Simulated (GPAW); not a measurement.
# Run report: GaHBr, calculation of the molecule and its ions

System: GaHBr, multiplicity 2, SMILES [GaH][Br].
Method: PBE/real-space grid, UKS, scalar-relativistic datasets (GPAW 26.7.0).

The geometry comes from this level: GFN2-xTB.

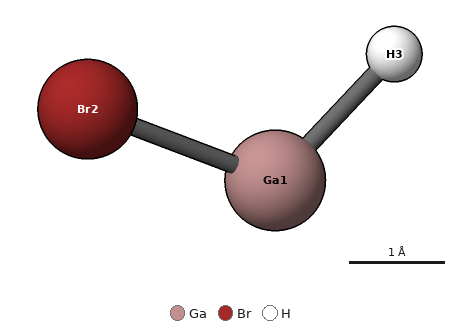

The input geometry (ball-and-stick view, seen at a tilt; atoms are numbered from 1 in the order of the input). Sticks mark near contacts. Bond lengths as drawn: Br–Ga 2.38 Å and Ga–H 1.83 Å.

The input (run.py):
```python
import numpy as np
from ase import Atoms
from ase.units import Bohr
from gpaw import GPAW

# Structure
positions_bohr = np.array(
              [[ -0.933090,   1.130812,  -0.425132],
               [  2.991002,   0.880329,   1.745653],
               [ -2.057893,  -2.011160,  -1.320522]])
atoms = Atoms('GaBrH', positions=positions_bohr * Bohr)
atoms.center(vacuum=4.5)

energies = {}
for name, charge, unpaired in [('neutral', 0, 1), ('oxidised', 1, 0)]:
    atoms.set_initial_magnetic_moments([unpaired / len(atoms)] * len(atoms))
    gpaw_calc = GPAW(mode='fd',
                     charge=charge,
                     h=0.25,
                     symmetry='off',
                     xc='PBE',
                     maxiter=100,
                     occupations={'name': 'fermi-dirac', 'width': 0.01, 'fixmagmom': unpaired > 0},
                     txt='-')
    atoms.calc = gpaw_calc
    energies[name] = atoms.get_potential_energy()
    print(f'{name:10} {energies[name]:12.5f} eV')

ip = energies['oxidised'] - energies['neutral']
print(f'Vertical IP: {ip:.3f} eV')
```

Run as:
```bash
python run.py > run.log
```

Output:
```
__  _  _
 | _ |_)|_||  |
 |__||  | ||/\| - 26.7.0

units:  Angstrom and eV
cores:  1
OpenMP: False

Versions:
  Python: 3.12.14
  ASE:    3.29.0
  Numpy:  2.5.5
  Scipy:  1.18.1
  Libxc:  7.0.0

        _gpaw.cpython-312-x86_64-linux-gnu.so

Input parameters:
  mode=FD(),
  charge=0.0,
  h=0.25,
  maxiter=100,
  occupations=Occupations(name='fermi-dirac', width=0.01, fixmagmom=True),
  symmetry=Symmetry(point_group=False, time_reversal=False),
  xc=XC(name='PBE')

Diagonalizing LCAO Hamiltonian
Converting LCAO to fd mode
        .----------------------------.
       /|                            |
      / |                            |
     /  |                            |
    /   |                            |
   /    |                            |
  /     |                            |
 *      |                            |
 |      |                            |
 |      |              Br            |
 |      |         Ga                 |
 |      |                            |
 |      |      H                     |
 |      .----------------------------.
 |     /                            /
 |    /                            /
 |   /                            /
 |  /                            /
 | /                            /
 |/                            /
 *----------------------------*

Atoms  # Å, Bohr magnetons
|   | symbol |        x |        y |        z |    initial magnetic moments |
|---|--------|----------|----------|----------|-----------------------------|
| 0 |     Ga | 5.095220 | 6.162660 | 4.973820 | ( 0.0000,  0.0000,  0.3333) |
| 1 |     Br | 7.171760 | 6.030110 | 6.122550 | ( 0.0000,  0.0000,  0.3333) |
| 2 |      H | 4.500000 | 4.500000 | 4.500000 | ( 0.0000,  0.0000,  0.3333) |

Unit cell  # Å
| periodic |         x |         y |         z |   lengths |    angles |
|----------|-----------|-----------|-----------|-----------|-----------|
|       no | 11.671760 |  0.000000 |  0.000000 | 11.671760 | 90.000000 |
|       no |  0.000000 | 10.662660 |  0.000000 | 10.662660 | 90.000000 |
|       no |  0.000000 |  0.000000 | 10.622550 | 10.622550 | 90.000000 |

Number of symmetries: 1
Symmetry operations  # r_c * U_cc + t_c -> r_c
|   | kind |            matrix            |
|---|------|------------------------------|
| 0 |  E   |  1, 0, 0,  0, 1, 0,  0, 0, 1 |

BZ-sampling:
  Number of BZ points: 1
  Number of IBZ points: 1

  Monkhorst-Pack size: [1, 1, 1]
  Monkhorst-Pack shift: [0, 0, 0]

K-points  # in reciprocal-cell coordinates
|   |                                coordinates |     weight |
|---|--------------------------------------------|------------|
| 0 | (  0.00000000,   0.00000000,   0.00000000) | 1.00000000 |

Uniform wave function grid shape: (np.int64(47), np.int64(43), np.int64(43))
Spin-components: 2 (collinear spins)
Bands:           9
Projectors:      13
Spin-degeneracy: 1
Datatype:        float64

  Storage: CPU
  Wave functions: 12_514_032 bytes (12_514_032 per core)

Parallelization:
  kpt:    1
  domain: 1
  band:   1

Density:
  Valence electrons: 11.0
  Components: 2
  Grid points: [48 44 44]
  Charge: 0.0  # |e|

Potential:
  Grid points: [48 44 44]

species:
  Ga:
    name:    Gallium
    Z:       31.0
    valence: 3
    core:    28
    charge:  0.0  # [|e|]
    file:    Ga.PBE.gz
    compensation charges:
      type: gauss
      rc: 0.37  # [Å]
      lmax: 2
    cutoffs:
      filter: 2.06  # [Å]
      core: 4.17  # [Å]
    projectors
    | kind |    occ | energy [eV] | rcut [Å] |
    |------|--------|-------------|----------|
    |   4s |  2.000 |      -8.945 |    1.164 |
    |   4p |  1.000 |      -2.580 |    1.164 |
    |    s |        |      18.266 |    1.164 |
    |    p |        |      24.631 |    1.164 |
    |    d |        |       0.000 |    1.164 |

    Using partial waves for Ga as LCAO basis

  Br:
    name:    Bromine
    Z:       35.0
    valence: 7
    core:    28
    charge:  0.0  # [|e|]
    file:    Br.PBE.gz
    compensation charges:
      type: gauss
      rc: 0.35  # [Å]
      lmax: 2
    cutoffs:
      filter: 1.98  # [Å]
      core: 2.38  # [Å]
    projectors
    | kind |    occ | energy [eV] | rcut [Å] |
    |------|--------|-------------|----------|
    |   4s |  2.000 |     -20.121 |    1.111 |
    |   4p |  5.000 |      -7.861 |    1.111 |
    |    s |        |       7.091 |    1.111 |
    |    p |        |      19.351 |    1.111 |
    |    d |        |       0.000 |    1.111 |

    Using partial waves for Br as LCAO basis

  H:
    name:    Hydrogen
    Z:       1.0
    valence: 1
    core:    0
    charge:  0.0  # [|e|]
    file:    H.PBE.gz
    compensation charges:
      type: gauss
      rc: 0.15  # [Å]
      lmax: 2
    cutoffs:
      filter: 0.85  # [Å]
      core: 0.53  # [Å]
    projectors
    | kind |    occ | energy [eV] | rcut [Å] |
    |------|--------|-------------|----------|
    |   1s |  1.000 |      -6.494 |    0.476 |
    |    s |        |      20.717 |    0.476 |
    |    p |        |       0.000 |    0.476 |

    Using partial waves for H as LCAO basis

Reference energy: -123799.409420  # eV

eigensolver:
  PPCG
  Converge bands: occupied
  niter=2

density mixing:
  MSR1-Mixer
  Pratt-step length: 0.05
  Maximum mixing coefficient: 0.75
  Old densities: 10
  SVD Regularization: 0.005
  Good broyden scale: 1.0
  Trust region scale: 1.0
  Backstep threshold: 4.0
  History deletion threshold: 6.0
  Fourier metric: weight=20.0, sigma=0.015

occupation numbers:
  Fixed magnetic moment: 1.000
  Fermi-Dirac:
    width: 0.0100  # eV

FastPoissonSolver using
    Stencil: 6*3+1=19 point O(h^6) finite-difference Laplacian
    FFT axes: []
    FST axes: [np.int64(1), np.int64(2), np.int64(0)]

xc functional:
  name: PBE with 2 nearest neighbor stencil
interpolation: tri-quintic # 5. degree polynomial

Initialization done in: 0.888 s

convergence criteria:
- Maximum [total energy] change in last 3 cyles: 0.0005 eV / valence electron
- Maximum integral of absolute [dens]ity change: 0.0001 electrons / valence electron
- Maximum integral of absolute [eigenst]ate change: 4e-08 eV^2 / valence electron
maximum number of iterations: 100

SCF iterations
|iter     |     time |      energy | eigst |  dens |  magmom |
|---------|----------|-------------|-------|-------|---------|
|iter:   1| 00:00:02 |   -7.205001 | +0.17 |       |  +0.9856|
|iter:   2| 00:00:02 |   -7.133541 | -0.87 | -0.69 |  +0.9863|
|iter:   3| 00:00:03 |   -6.867583 | -0.64 | -0.72 |  +0.9956|
|iter:   4| 00:00:04 |   -6.877494 | -1.25 | -1.23 |  +0.9981|
|iter:   5| 00:00:05 |   -6.882622 | -2.21 | -1.58 |  +0.9995|
|iter:   6| 00:00:05 |   -6.883193 | -2.62 | -1.98 |  +0.9999|
|iter:   7| 00:00:06 |   -6.883415c| -3.50 | -2.41 |  +1.0000|
|iter:   8| 00:00:07 |   -6.883443c| -4.08 | -2.94 |  +1.0000|
|iter:   9| 00:00:07 |   -6.883446c| -4.98 | -3.55 |  +1.0000|
|iter:  10| 00:00:08 |   -6.883447c| -5.42 | -3.88 |  +1.0000|
|iter:  11| 00:00:09 |   -6.883447c| -6.15 | -4.37c|  +1.0000|
|iter:  12| 00:00:10 |   -6.883447c| -6.95 | -4.79c|  +1.0000|
|iter:  13| 00:00:11 |   -6.883447c| -7.61c| -5.36c|  +1.0000|

Converged in 13 steps
SCF loop duration: 9.470 s (0.728 s/step)
Energy contributions relative to reference atoms: (reference = -123799.409420)

Energy contributions:
  Kinetic:           7.961431
  Coulomb:          -8.616197
  Zero:              0.037054
  External:          0.000000
  Xc:               -6.265736
  Entropy:          -0.000000
  Spinorbit:         0.000000
  ----------------------------
  Free energy:      -6.883447
  Extrapolated:     -6.883447

dipole moment: (-0.376267, 0.123994, -0.200868)  # |e|*Ang

Total magnetic moment: (0.000000, 0.000000, 1.000000)

Local magnetic moments
|        x |        y |        z |
|----------|----------|----------|
| 0.000000 | 0.000000 | 0.200983 |  # Ga   0
| 0.000000 | 0.000000 | 0.091548 |  # Br   1
| 0.000000 | 0.000000 | 0.109004 |  # H    2

Fermi levels: -3.713, -5.358
Eigenvalues  # (at kpt = [0.000, 0.000, 0.000])
| band index |      eig [eV] | occ [0-1] |      eig [eV] | occ [0-1] |
|------------|---------------|-----------|---------------|-----------|
|          0 |       -19.496 |     1.000 |       -19.381 |     1.000 |
|          1 |       -11.015 |     1.000 |       -10.613 |     1.000 |
|          2 |        -8.196 |     1.000 |        -7.659 |     1.000 |
|          3 |        -7.246 |     1.000 |        -7.196 |     1.000 |
|          4 |        -7.183 |     1.000 |        -7.048 |     1.000 |
|          5 |        -5.665 |     1.000 |        -4.550 |     0.000 |
|          6 |        -2.832 |     0.000 |        -2.477 |     0.000 |
|          7 |        -1.038 |     0.000 |        -0.719 |     0.000 |
|          8 |        -0.378 |     0.000 |        -0.011 |     0.000 |

Gap: 1.718 eV
Transition (v -> c):
  (s=1, k=0, n=5, [0.00, 0.00, 0.00]) -> (s=0, k=0, n=6, [0.00, 0.00, 0.00])
No difference between direct/indirect transitions
vacuum-level: 0.000  # V
neutral        -6.88345 eV
  __  _  _
 | _ |_)|_||  |
 |__||  | ||/\| - 26.7.0

units:  Angstrom and eV
cores:  1
OpenMP: False

Versions:
  Python: 3.12.14
  ASE:    3.29.0
  Numpy:  2.5.5
  Scipy:  1.18.1
  Libxc:  7.0.0

        _gpaw.cpython-312-x86_64-linux-gnu.so

Input parameters:
  mode=FD(),
  charge=1,
  h=0.25,
  maxiter=100,
  occupations=Occupations(name='fermi-dirac', width=0.01, fixmagmom=False),
  symmetry=Symmetry(point_group=False, time_reversal=False),
  xc=XC(name='PBE')

Diagonalizing LCAO Hamiltonian
Converting LCAO to fd mode
        .----------------------------.
       /|                            |
      / |                            |
     /  |                            |
    /   |                            |
   /    |                            |
  /     |                            |
 *      |                            |
 |      |                            |
 |      |              Br            |
 |      |         Ga                 |
 |      |                            |
 |      |      H                     |
 |      .----------------------------.
 |     /                            /
 |    /                            /
 |   /                            /
 |  /                            /
 | /                            /
 |/                            /
 *----------------------------*

Atoms  # Å, Bohr magnetons
|   | symbol |        x |        y |        z |    initial magnetic moments |
|---|--------|----------|----------|----------|-----------------------------|
| 0 |     Ga | 5.095220 | 6.162660 | 4.973820 | ( 0.0000,  0.0000,  0.0000) |
| 1 |     Br | 7.171760 | 6.030110 | 6.122550 | ( 0.0000,  0.0000,  0.0000) |
| 2 |      H | 4.500000 | 4.500000 | 4.500000 | ( 0.0000,  0.0000,  0.0000) |

Unit cell  # Å
| periodic |         x |         y |         z |   lengths |    angles |
|----------|-----------|-----------|-----------|-----------|-----------|
|       no | 11.671760 |  0.000000 |  0.000000 | 11.671760 | 90.000000 |
|       no |  0.000000 | 10.662660 |  0.000000 | 10.662660 | 90.000000 |
|       no |  0.000000 |  0.000000 | 10.622550 | 10.622550 | 90.000000 |

Number of symmetries: 1
Symmetry operations  # r_c * U_cc + t_c -> r_c
|   | kind |            matrix            |
|---|------|------------------------------|
| 0 |  E   |  1, 0, 0,  0, 1, 0,  0, 0, 1 |

BZ-sampling:
  Number of BZ points: 1
  Number of IBZ points: 1

  Monkhorst-Pack size: [1, 1, 1]
  Monkhorst-Pack shift: [0, 0, 0]

K-points  # in reciprocal-cell coordinates
|   |                                coordinates |     weight |
|---|--------------------------------------------|------------|
| 0 | (  0.00000000,   0.00000000,   0.00000000) | 1.00000000 |

Uniform wave function grid shape: (np.int64(47), np.int64(43), np.int64(43))
Spin-components: 1 (collinear spins)
Bands:           9
Projectors:      13
Spin-degeneracy: 2
Datatype:        float64

  Storage: CPU
  Wave functions: 6_257_016 bytes (6_257_016 per core)

Parallelization:
  kpt:    1
  domain: 1
  band:   1

Density:
  Valence electrons: 11.0
  Components: 1
  Grid points: [48 44 44]
  Charge: 1.0  # |e|

Potential:
  Grid points: [48 44 44]

species:
  Ga:
    name:    Gallium
    Z:       31.0
    valence: 3
    core:    28
    charge:  0.0  # [|e|]
    file:    Ga.PBE.gz
    compensation charges:
      type: gauss
      rc: 0.37  # [Å]
      lmax: 2
    cutoffs:
      filter: 2.06  # [Å]
      core: 4.17  # [Å]
    projectors
    | kind |    occ | energy [eV] | rcut [Å] |
    |------|--------|-------------|----------|
    |   4s |  2.000 |      -8.945 |    1.164 |
    |   4p |  1.000 |      -2.580 |    1.164 |
    |    s |        |      18.266 |    1.164 |
    |    p |        |      24.631 |    1.164 |
    |    d |        |       0.000 |    1.164 |

    Using partial waves for Ga as LCAO basis

  Br:
    name:    Bromine
    Z:       35.0
    valence: 7
    core:    28
    charge:  0.0  # [|e|]
    file:    Br.PBE.gz
    compensation charges:
      type: gauss
      rc: 0.35  # [Å]
      lmax: 2
    cutoffs:
      filter: 1.98  # [Å]
      core: 2.38  # [Å]
    projectors
    | kind |    occ | energy [eV] | rcut [Å] |
    |------|--------|-------------|----------|
    |   4s |  2.000 |     -20.121 |    1.111 |
    |   4p |  5.000 |      -7.861 |    1.111 |
    |    s |        |       7.091 |    1.111 |
    |    p |        |      19.351 |    1.111 |
    |    d |        |       0.000 |    1.111 |

    Using partial waves for Br as LCAO basis

  H:
    name:    Hydrogen
    Z:       1.0
    valence: 1
    core:    0
    charge:  0.0  # [|e|]
    file:    H.PBE.gz
    compensation charges:
      type: gauss
      rc: 0.15  # [Å]
      lmax: 2
    cutoffs:
      filter: 0.85  # [Å]
      core: 0.53  # [Å]
    projectors
    | kind |    occ | energy [eV] | rcut [Å] |
    |------|--------|-------------|----------|
    |   1s |  1.000 |      -6.494 |    0.476 |
    |    s |        |      20.717 |    0.476 |
    |    p |        |       0.000 |    0.476 |

    Using partial waves for H as LCAO basis

Reference energy: -123799.409420  # eV

eigensolver:
  PPCG
  Converge bands: occupied
  niter=2

density mixing:
  MSR1-Mixer
  Pratt-step length: 0.05
  Maximum mixing coefficient: 0.75
  Old densities: 10
  SVD Regularization: 0.005
  Good broyden scale: 1.0
  Trust region scale: 1.0
  Backstep threshold: 4.0
  History deletion threshold: 6.0
  Fourier metric: weight=20.0, sigma=0.015

occupation numbers:
  Fermi-Dirac:
    width: 0.0100  # eV

FastPoissonSolver using
    Stencil: 6*3+1=19 point O(h^6) finite-difference Laplacian
    FFT axes: []
    FST axes: [np.int64(1), np.int64(2), np.int64(0)]

xc functional:
  name: PBE with 2 nearest neighbor stencil
interpolation: tri-quintic # 5. degree polynomial

Initialization done in: 0.837 s

convergence criteria:
- Maximum [total energy] change in last 3 cyles: 0.0005 eV / valence electron
- Maximum integral of absolute [dens]ity change: 0.0001 electrons / valence electron
- Maximum integral of absolute [eigenst]ate change: 4e-08 eV^2 / valence electron
maximum number of iterations: 100

SCF iterations
|iter     |     time |      energy | eigst |  dens |
|---------|----------|-------------|-------|-------|
|iter:   1| 00:00:12 |   -0.459818 | +0.39 |       |
|iter:   2| 00:00:12 |   -0.020170 | -0.63 | -0.60 |
|iter:   3| 00:00:12 |    1.730450 | -0.26 | -0.64 |
|iter:   4| 00:00:13 |    1.770737 | -0.86 | -1.24 |
|iter:   5| 00:00:13 |    1.794906 | -1.88 | -1.44 |
|iter:   6| 00:00:13 |    1.802440 | -1.99 | -1.67 |
|iter:   7| 00:00:14 |    1.802773 | -3.06 | -2.35 |
|iter:   8| 00:00:14 |    1.802799c| -3.93 | -2.67 |
|iter:   9| 00:00:14 |    1.802801c| -4.86 | -3.38 |
|iter:  10| 00:00:15 |    1.802801c| -5.60 | -3.91 |
|iter:  11| 00:00:15 |    1.802801c| -6.43 | -4.52c|
|iter:  12| 00:00:15 |    1.802801c| -7.18 | -4.92c|
|iter:  13| 00:00:16 |    1.802801c| -7.69c| -5.38c|

Converged in 13 steps
SCF loop duration: 3.898 s (0.300 s/step)
Energy contributions relative to reference atoms: (reference = -123799.409420)

Energy contributions:
  Kinetic:         -12.862693
  Coulomb:          12.251159
  Zero:              0.051534
  External:          0.000000
  Xc:                2.362800
  Entropy:          -0.000000
  Spinorbit:         0.000000
  ----------------------------
  Free energy:       1.802801
  Extrapolated:      1.802801

dipole moment: (5.251589, 6.104710, 5.054889)  # |e|*Ang

Fermi level: -12.832
Eigenvalues  # (at kpt = [0.000, 0.000, 0.000])
| band index |      eig [eV] | occ [0-2] |
|------------|---------------|-----------|
|          0 |       -25.701 |     2.000 |
|          1 |       -17.429 |     2.000 |
|          2 |       -14.371 |     2.000 |
|          3 |       -13.122 |     2.000 |
|          4 |       -13.118 |     2.000 |
|          5 |       -11.702 |     0.000 |
|          6 |        -8.640 |     0.000 |
|          7 |        -6.557 |     0.000 |
|          8 |        -5.721 |     0.000 |

Gap: 1.416 eV
Transition (v -> c):
  (s=0, k=0, n=4, [0.00, 0.00, 0.00]) -> (s=0, k=0, n=5, [0.00, 0.00, 0.00])
No difference between direct/indirect transitions
vacuum-level: 0.000  # V
oxidised        1.80280 eV
Vertical IP: 8.686 eV
```

Key numbers:

```csv
quantity,value
outcome,converged
ionisation energy,8.69 eV
hardware,"1 thread of Intel Xeon (Granite Rapids), 12 GiB of memory available, shared host"
wall time,16 s
peak memory,0.43 GiB
```

On so coarse a grid the energy depends on the position of the molecule, which gives spurious forces.
